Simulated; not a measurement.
# Layer-resolved density of states of 1T-NiI₂ bilayer

The density of states of 1T-NiI₂ bilayer, projected onto the atoms of each layer (PBE+U-D3(BJ), 12 × 12 k-points in the plane). Symbols along the top name the layers, the dashed line is the valence edge. The brightest or darkest 1 % of values share one colour.

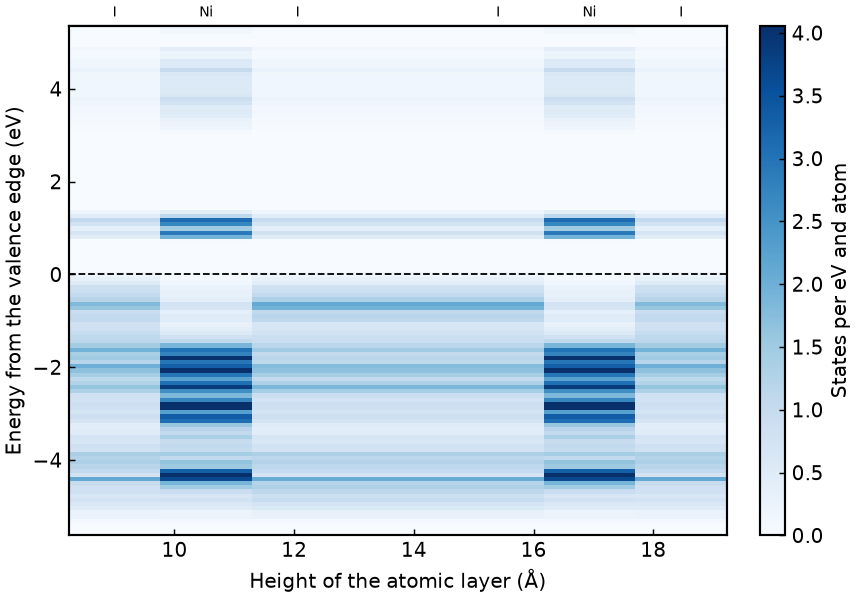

On this mesh of k-points the gap is 0.72 eV, and no layer has states in it. In the top 1 eV of the valence band the I layers at 12.1 and 15.4 Å have the most states per atom (1.04 per eV), in the lowest 1 eV of the conduction band the Ni layers at 10.5 and 16.9 Å (1.15). Spin–orbit coupling is left out. The sheet is a model: the run doesn't tell whether it can be made.

Values given without a source come from calculations.

The run (SCF, bands and DOS, PBE+U-D3(BJ), spin-polarised, NiI2, 6 atoms, k-mesh 12×12×1, cutoff 420 eV) took 60 s on 4 threads of Intel Xeon Platinum 8375C at 2.90GHz (Ice Lake), shared host.
